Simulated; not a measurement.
# Sc3BF: molecular dynamics

The run: molecular dynamics of Sc3BF (Pm-3m, 5 atoms in the cell). Method and program: DFT, PBE, plane waves, PAW.

The structure is a generated one, with these elements put on the sites of a known structure type; it need not be a known phase.

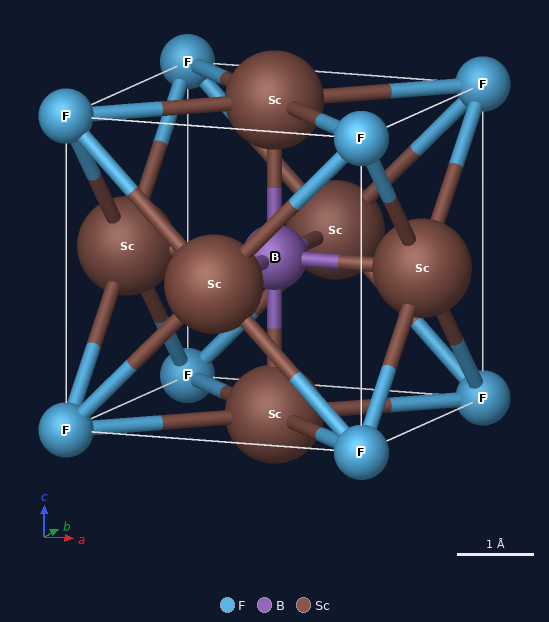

*The starting structure (ball-and-stick view of the cell of the calculation, seen slightly off an axis).*

The input:
```yaml
crystal:
  lattice:
    - [4.256591, 0.0, 0.0]
    - [0.0, 4.256591, 0.0]
    - [0.0, 0.0, 4.256591]
  atoms:
    - { symbol: Fx, position: [0.0, 0.0, 0.0] }
    - { symbol: B, position: [0.5, 0.5, 0.5] }
    - { symbol: Sc, position: [0.0, 0.5, 0.5] }
    - { symbol: Sc, position: [0.5, 0.0, 0.5] }
    - { symbol: Sc, position: [0.5, 0.5, 0.0] }
kpoints:
  mp_grid: { grid: [4, 4, 4] }
magnetization:
  spin_polarized: false
scf:
  occupations: { method: cold, width: 0.15 }
  max_iter: 50
hamiltonian:
  pseudopotentials: { kind: paw }
  xc: pbe
basis:
  ecutwfc: 420
md:
  timestep: 0.5
  n_steps: 8
  ensemble: nve
  temperature: 300.0
  initial_velocities: maxwell_boltzmann
  seed: 84913
```

Machine: 2 threads of Arm Neoverse V1, 24 GiB of memory available, shared host.

Command:
```bash
dft run input.yaml --threads 2 --pin off --max-ram 2560MiB --backend cpu --events-out ev --progress --plain --runs-dir out
```

Output:
```
Error: YAML parse error: error: line 7 column 17: `Fx` is not an element symbol (H … Og, case-exact)
 --> <input>:7:17
  |
5 |     - [0.0, 0.0, 4.256591]
6 |   atoms:
7 |     - { symbol: Fx, position: [0.0, 0.0, 0.0] }
  |                 ^ `Fx` is not an element symbol (H … Og, case-exact)
8 |     - { symbol: B, position: [0.5, 0.5, 0.5] }
9 |     - { symbol: Sc, position: [0.0, 0.5, 0.5] }
  |
```

Outcome:

| quantity | value |
| --- | --- |
| outcome | refused by the program |
| space group of the start (tolerance 0.01 Å) | Pm-3m (221) |

What went wrong:

A setting was made wrong on purpose: an unknown element (`crystal.atoms[0].symbol`). The program refused the input: “YAML parse error: error: line 7 column 17: `Fx` is not an element symbol (H … Og, case-exact) --> <input>:7:17 | 5 | - [0.0, 0.0, 4.256591] 6 | atoms: 7 | - { symbol: Fx, position: [0.0, 0.0, 0.0] } | ^ `Fx` is not an element symbol (H … Og, case-exact) 8 | - { symbol: B, position: [0.5, 0.5, 0.5] } 9 | - { symbol: …”

The run behind this (5 atoms in its input) lasted 0.01 s of wall time on 2 threads of Arm Neoverse V1. The machine was shared, so the time is rough. The program was a development build.
